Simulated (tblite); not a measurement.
**Geometry relaxation of C₄H₁₃ClO₂Si₂ (part 1 of 3)**

The run: geometry relaxation of C₄H₁₃ClO₂Si₂. Method and program: GFN2-xTB geometry optimisation, gas phase (tblite 0.8.0).

It belongs to a series of runs on one base structure; here: Si replaced by C.

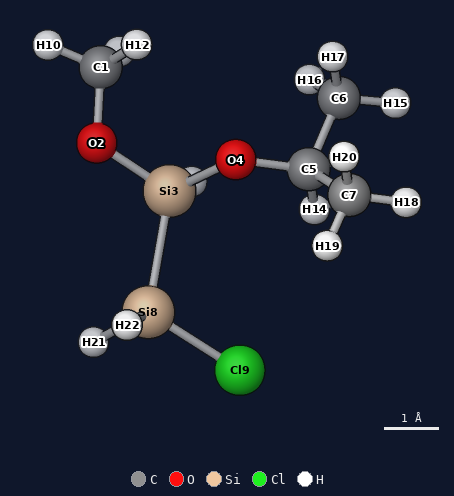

Figure 1. The input geometry (ball-and-stick view, seen at a tilt; atoms are numbered from 1 in the order of the input).

### Input file
```
{"job": {"kind": "relax", "xc": "GFN2-xTB", "basis": "xTB"}, "charge": 0, "multiplicity": 1}
C      2.363100    -2.102000    -0.105300
O      2.516100    -0.704700     0.118800
Si     1.285100     0.314200    -0.286300
O     -0.142000    -0.222700     0.391400
C     -1.403000     0.087700    -0.185400
C     -1.965800    -1.163600    -0.865300
C     -2.331600     0.562200     0.917600
Si     1.759000     2.513600     0.357700
Cl     0.210000     3.752100    -0.170900
H      3.275200    -2.606700     0.193700
H      2.175800    -2.310100    -1.167600
H      1.536000    -2.512500     0.504700
H      1.111100     0.251100    -1.755400
H     -1.315300     0.891300    -0.940400
H     -2.952000    -0.966200    -1.291800
H     -1.296200    -1.501500    -1.649700
H     -2.039400    -1.985700    -0.143900
H     -3.327000     0.798000     0.533000
H     -1.923000     1.451400     1.418400
H     -2.431600    -0.206400     1.702900
H      2.965300     3.038300    -0.326500
H      1.919900     2.641500     1.829400
```

The first line tells a small driver script what to run in tblite; the rest is the geometry in Å.

Run as:
```bash
OMP_NUM_THREADS=1 python <driver script> task.json out
```

### What the program printed
```
step      E/eV     max force
  0    -856.44658    1.253
  1    -856.51000    0.723
  2    -856.56326    0.501
  3    -856.58205    0.413
  4    -856.59808    0.300
  5    -856.60684    0.309
  6    -856.61934    0.329
  7    -856.62818    0.233
  8    -856.63508    0.166
  9    -856.63927    0.156
 10    -856.64285    0.168
 11    -856.64665    0.163
 12    -856.65092    0.144
 13    -856.65510    0.177
 14    -856.65891    0.171
 15    -856.66253    0.174
 16    -856.66623    0.157
 17    -856.67000    0.170
 18    -856.67342    0.136
 19    -856.67616    0.111
 20    -856.67845    0.119
 21    -856.68050    0.134
 22    -856.68255    0.127
 23    -856.68482    0.117
 24    -856.68713    0.106
 25    -856.68936    0.111
 26    -856.69184    0.134
 27    -856.69491    0.145
 28    -856.69847    0.167
 29    -856.70203    0.124
 30    -856.70500    0.126
 31    -856.70755    0.119
 32    -856.71029    0.132
 33    -856.71281    0.108
 34    -856.71454    0.078
 35    -856.71583    0.074
 36    -856.71716    0.111
 37    -856.71869    0.116
 38    -856.72019    0.086
 39    -856.72129    0.073
 40    -856.72208    0.056
 41    -856.72289    0.082
 42    -856.72385    0.085
 43    -856.72488    0.081
 44    -856.72585    0.080
 45    -856.72674    0.073
 46    -856.72761    0.066
 47    -856.72844    0.062
 48    -856.72912    0.046
 49    -856.72963    0.043
 50    -856.73005    0.046
 51    -856.73043    0.045
 52    -856.73076    0.046
 53    -856.73103    0.035
 54    -856.73125    0.041
 55    -856.73148    0.047
 56    -856.73171    0.045
 57    -856.73194    0.048
 58    -856.73219    0.046
 59    -856.73251    0.046
 60    -856.73290    0.053
 61    -856.73335    0.048
 62    -856.73378    0.048
 63    -856.73422    0.055
 64    -856.73478    0.062
 65    -856.73553    0.059
 66    -856.73641    0.066
 67    -856.73733    0.069
 68    -856.73834    0.079
 69    -856.73943    0.080
 70    -856.74034    0.074
 71    -856.74102    0.047
 72    -856.74167    0.073
 73    -856.74253    0.104
 74    -856.74377    0.097
 75    -856.74483    0.061
 76    -856.74574    0.052
 77    -856.74655    0.067
 78    -856.74713    0.066
 79    -856.74794    0.053
 80    -856.74849    0.042
 81    -856.74891    0.042
 82    -856.74927    0.049
 83    -856.74973    0.041
 84    -856.75006    0.044
 85    -856.75033    0.041
 86    -856.75056    0.037
 87    -856.75081    0.032
 88    -856.75103    0.033
 89    -856.75118    0.027
 90    -856.75129    0.023
 91    -856.75138    0.020
 92    -856.75149    0.022
 93    -856.75160    0.023
 94    -856.75173    0.027
 95    -856.75185    0.024
 96    -856.75194    0.020
 97    -856.75202    0.018
 98    -856.75207    0.018
 99    -856.75213    0.015
100    -856.75218    0.013
101    -856.75222    0.013
102    -856.75227    0.015
103    -856.75233    0.017
104    -856.75240    0.019
105    -856.75248    0.018
106    -856.75257    0.025
107    -856.75267    0.026
108    -856.75275    0.024
109    -856.75281    0.022
110    -856.75286    0.019
111    -856.75292    0.017
112    -856.75299    0.018
113    -856.75306    0.020
114    -856.75313    0.018
115    -856.75319    0.018
116    -856.75325    0.017
117    -856.75331    0.020
118    -856.75337    0.019
119    -856.75342    0.015
120    -856.75347    0.014
121    -856.75352    0.016
122    -856.75357    0.015
123    -856.75361    0.013
124    -856.75365    0.015
125    -856.75369    0.014
126    -856.75373    0.017
127    -856.75377    0.014
128    -856.75381    0.012
129    -856.75384    0.013
130    -856.75387    0.014
131    -856.75390    0.013
132    -856.75394    0.013
133    -856.75398    0.014
134    -856.75404    0.020
135    -856.75412    0.028
136    -856.75422    0.029
137    -856.75431    0.020
138    -856.75436    0.012
139    -856.75439    0.017
140    -856.75442    0.019
141    -856.75445    0.017
142    -856.75449    0.011
143    -856.75454    0.014
144    -856.75457    0.016
145    -856.75461    0.016
146    -856.75464    0.014
147    -856.75467    0.010
148    -856.75471    0.014
149    -856.75474    0.013
150    -856.75478    0.011
151    -856.75480    0.011
152    -856.75482    0.009
```

### Trajectory as extended XYZ (Å, eV, eV/Å), 22 of the 153 frames kept, from step=0 to step=152
```
22
Properties=species:S:1:pos:R:3:forces:R:3 step=0 energy=-856.44658
C     2.3631   -2.1020   -0.1053   -0.2220   0.1660   0.2060
O     2.5161   -0.7047    0.1188   -0.8970  -0.1940  -0.1910
Si    1.2851    0.3142   -0.2863   -0.3310   0.0950   0.3750
O    -0.1420   -0.2227    0.3914    0.7520   0.4330  -0.9040
C    -1.4030    0.0877   -0.1854   -0.2390  -0.1580   0.0570
C    -1.9658   -1.1636   -0.8653   -0.0020  -0.2280   0.1470
C    -2.3316    0.5622    0.9176   -0.1660   0.1150   0.8410
Si    1.7590    2.5136    0.3577    0.0900  -0.5880   0.0990
Cl    0.2100    3.7521   -0.1709    0.3450  -0.2770   0.1210
H     3.2752   -2.6067    0.1937    0.2340   0.0860   0.0520
H     2.1758   -2.3101   -1.1676   -0.0230   0.0900   0.2650
H     1.5360   -2.5125    0.5047    0.2620   0.2910  -0.3420
H     1.1111    0.2511   -1.7554    0.0000  -0.1370   0.0230
H    -1.3153    0.8913   -0.9404    0.1510  -0.2030   0.2180
H    -2.9520   -0.9662   -1.2918    0.2150  -0.0060   0.1110
H    -1.2962   -1.5015   -1.6497    0.0460   0.0960  -0.1320
H    -2.0394   -1.9857   -0.1439   -0.0740   0.2750  -0.0710
H    -3.3270    0.7980    0.5330    0.2530  -0.0440   0.0050
H    -1.9230    1.4514    1.4184   -0.1000  -0.1890  -0.3100
H    -2.4316   -0.2064    1.7029    0.0380   0.1850  -0.4290
H     2.9653    3.0383   -0.3265   -0.3130   0.0040   0.2180
H     1.9199    2.6415    1.8294   -0.0190   0.1850  -0.3580
22
Properties=species:S:1:pos:R:3:forces:R:3 step=7 energy=-856.62818
C     2.3536   -2.0852   -0.0921   -0.0400   0.0690   0.0560
O     2.4292   -0.6987    0.1369   -0.0450  -0.0550  -0.0750
Si    1.2611    0.3249   -0.3329    0.0040  -0.0760   0.1090
O    -0.1300   -0.2054    0.3164    0.0640   0.0060  -0.0620
C    -1.4172    0.0815   -0.1835   -0.0620   0.0230   0.0300
C    -1.9614   -1.1721   -0.8573   -0.0590   0.0040  -0.0050
C    -2.3230    0.5571    0.9433   -0.0700   0.0420   0.1050
Si    1.7805    2.4325    0.3738    0.0960  -0.0770   0.0700
Cl    0.2764    3.6780   -0.1467   -0.1730   0.0310  -0.0540
H     3.2993   -2.5387    0.2097   -0.0630   0.0770   0.0360
H     2.1738   -2.3025   -1.1504    0.0510   0.0750   0.1000
H     1.5301   -2.5085    0.4895    0.1080  -0.0140  -0.0280
H     1.1179    0.2357   -1.7908    0.0050  -0.0320  -0.2310
H    -1.3295    0.8845   -0.9264   -0.0860   0.0080  -0.0280
H    -2.9385   -0.9648   -1.2815   -0.0540  -0.0350  -0.0230
H    -1.2877   -1.4792   -1.6542   -0.0150  -0.0440   0.0360
H    -2.0496   -1.9782   -0.1297    0.0370   0.0510  -0.0720
H    -3.3035    0.7948    0.5359    0.0140  -0.0210   0.0420
H    -1.9155    1.4595    1.4008    0.0010  -0.1470  -0.0100
H    -2.4326   -0.2205    1.7016    0.0710   0.1320  -0.0840
H     2.9290    3.0401   -0.2896    0.1610   0.0000  -0.0210
H     1.9270    2.6846    1.8065    0.0560  -0.0190   0.1070
22
Properties=species:S:1:pos:R:3:forces:R:3 step=14 energy=-856.65891
C     2.3581   -2.0651   -0.0711   -0.0080   0.0400   0.0030
O     2.3942   -0.6792    0.1362    0.0670  -0.0020   0.0600
Si    1.2470    0.3357   -0.3874    0.0300  -0.0450   0.1170
O    -0.1432   -0.1944    0.2584    0.0330   0.0350   0.0180
C    -1.4459    0.0880   -0.1976   -0.0170   0.0340  -0.0520
C    -1.9848   -1.1689   -0.8658   -0.0290  -0.0620   0.0050
C    -2.3253    0.5590    0.9510    0.0070  -0.0200   0.0740
Si    1.8164    2.4136    0.3939   -0.0540  -0.0070  -0.0440
Cl    0.2614    3.6183   -0.1458    0.0460  -0.0040   0.0280
H     3.3099   -2.4878    0.2496    0.0050   0.0410  -0.0020
H     2.1969   -2.2777   -1.1291    0.0590  -0.0840  -0.0080
H     1.5465   -2.5224    0.4992    0.0200   0.0710   0.0100
H     1.1318    0.2181   -1.8556    0.0100   0.0350  -0.0340
H    -1.3836    0.8931   -0.9353   -0.0710   0.0980  -0.1210
H    -2.9654   -0.9852   -1.2927   -0.0230  -0.0200  -0.0140
H    -1.2987   -1.4839   -1.6478   -0.0390   0.0230  -0.0670
H    -2.0487   -1.9707   -0.1357   -0.0610  -0.0290   0.0420
H    -3.3144    0.7950    0.5632    0.0500   0.0130   0.0970
H    -1.8949    1.4464    1.4113   -0.0390  -0.0110  -0.0600
H    -2.4085   -0.2150    1.7101   -0.0090  -0.0230  -0.0190
H     2.9783    3.0218   -0.2633    0.0090  -0.0150   0.0390
H     1.9627    2.6806    1.8337    0.0140  -0.0690  -0.0710
22
Properties=species:S:1:pos:R:3:forces:R:3 step=22 energy=-856.68255
C     2.3865   -2.0406   -0.0445    0.0030   0.0030   0.0170
O     2.3922   -0.6552    0.1465   -0.0170   0.0120  -0.0370
Si    1.2458    0.3356   -0.4191   -0.0320   0.0500   0.0460
O    -0.1709   -0.1549    0.1904    0.0250  -0.0580   0.0190
C    -1.4907    0.1029   -0.2341   -0.0130  -0.0030  -0.0140
C    -2.0245   -1.1708   -0.8786   -0.0490  -0.0550  -0.0060
C    -2.3226    0.5539    0.9591   -0.0230   0.0030   0.0550
Si    1.8385    2.3869    0.3835   -0.0390   0.0760   0.0070
Cl    0.2673    3.5844   -0.1301    0.1190   0.0250   0.0350
H     3.3405   -2.4346    0.3002    0.0230  -0.0270   0.0570
H     2.2569   -2.2864   -1.1001    0.0210  -0.0020  -0.0080
H     1.5681   -2.4918    0.5185    0.0290  -0.0310   0.0160
H     1.1646    0.2266   -1.8862    0.0180  -0.0100  -0.0880
H    -1.4797    0.9081   -0.9773    0.0250   0.0510  -0.0490
H    -3.0107   -1.0161   -1.3024   -0.0630   0.0640   0.0100
H    -1.3483   -1.4866   -1.6690    0.0010   0.0040  -0.0240
H    -2.0782   -1.9623   -0.1366   -0.0010  -0.0380   0.0330
H    -3.3315    0.8005    0.6398    0.0020  -0.0230  -0.0190
H    -1.8742    1.4380    1.4068    0.0080  -0.0180  -0.0140
H    -2.3693   -0.2329    1.7082    0.0260  -0.0040  -0.0060
H     3.0283    2.9956   -0.2199   -0.0320   0.0210  -0.0400
H     2.0015    2.6192    1.8242   -0.0310  -0.0410   0.0100
22
Properties=species:S:1:pos:R:3:forces:R:3 step=29 energy=-856.70203
C     2.4269   -2.0199   -0.0085   -0.0120  -0.0320   0.0200
O     2.3757   -0.6313    0.1289    0.0200   0.0220   0.0570
Si    1.2258    0.3438   -0.4584    0.0350  -0.0140  -0.1180
O    -0.2005   -0.1603    0.1164    0.0810  -0.0140  -0.0420
C    -1.5320    0.1043   -0.2708    0.0630  -0.0370   0.0400
C    -2.0904   -1.1732   -0.8883    0.0030   0.0300  -0.0320
C    -2.3156    0.5396    0.9606    0.0130   0.0220   0.0170
Si    1.8576    2.3716    0.3817   -0.0820   0.0360  -0.0340
Cl    0.3485    3.6517   -0.0927   -0.0190   0.0490   0.0200
H     3.3725   -2.3828    0.3905    0.0900   0.0770   0.0110
H     2.3439   -2.3059   -1.0570    0.0160  -0.0300  -0.0510
H     1.6136   -2.4840    0.5461   -0.1160  -0.0350   0.0230
H     1.2099    0.2395   -1.9373   -0.0510   0.0010   0.0700
H    -1.5402    0.9123   -1.0170    0.0040  -0.0490   0.0580
H    -3.0879   -0.9996   -1.2804   -0.0200  -0.0400   0.0190
H    -1.4343   -1.4866   -1.6971   -0.0590  -0.0370  -0.0350
H    -2.1197   -1.9644   -0.1401   -0.0310   0.0590  -0.0550
H    -3.3423    0.7777    0.6992   -0.0060  -0.0270  -0.0420
H    -1.8520    1.4215    1.3921    0.0140   0.0500   0.0260
H    -2.3096   -0.2562    1.7013   -0.0010   0.0010   0.0060
H     3.0357    3.0000   -0.2243    0.0270  -0.0410   0.0290
H     2.0040    2.5215    1.8345    0.0320   0.0100   0.0110
22
Properties=species:S:1:pos:R:3:forces:R:3 step=36 energy=-856.71716
C     2.4517   -2.0098    0.0254    0.0170   0.0450  -0.0090
O     2.3595   -0.6189    0.1268    0.0030   0.0650  -0.0110
Si    1.2269    0.3516   -0.5008   -0.0740  -0.0400  -0.0720
O    -0.1987   -0.1853    0.0489   -0.0390  -0.0100  -0.0070
C    -1.5397    0.0941   -0.2889    0.0040  -0.0170  -0.0050
C    -2.1420   -1.1693   -0.9026    0.0030   0.0130   0.0150
C    -2.2945    0.5291    0.9651    0.0210  -0.0220  -0.0360
Si    1.8462    2.3746    0.3754   -0.0130  -0.0480  -0.0360
Cl    0.3964    3.7344   -0.0529   -0.0370  -0.0070   0.0220
H     3.4043   -2.3115    0.4609   -0.0170  -0.0340   0.0290
H     2.4174   -2.3265   -1.0185    0.0090   0.0040  -0.0210
H     1.6294   -2.4873    0.5607    0.0090   0.0080   0.0150
H     1.2193    0.2434   -1.9799   -0.0060   0.0100   0.0890
H    -1.5682    0.9088   -1.0255    0.0340  -0.0140   0.0140
H    -3.1542   -0.9869   -1.2541    0.0290   0.0340   0.0190
H    -1.5273   -1.4980   -1.7385   -0.0410   0.0190   0.0150
H    -2.1628   -1.9600   -0.1559    0.0040  -0.0100  -0.0230
H    -3.3310    0.7452    0.7189    0.0280   0.0030  -0.0100
H    -1.8382    1.4213    1.3873    0.0060  -0.0130  -0.0230
H    -2.2662   -0.2656    1.7068    0.0220   0.0100   0.0110
H     3.0463    2.9789   -0.2121    0.0360  -0.0330   0.0230
H     2.0149    2.4570    1.8325    0.0010   0.0370  -0.0020
```

Run time: the GFN2-xTB geometry optimisation behind this (22 atoms in its input) took 6.4 s (wall time) on one thread of Intel Xeon at 2.5 GHz, with a peak memory of 0.18 GiB. The host was shared with other jobs.
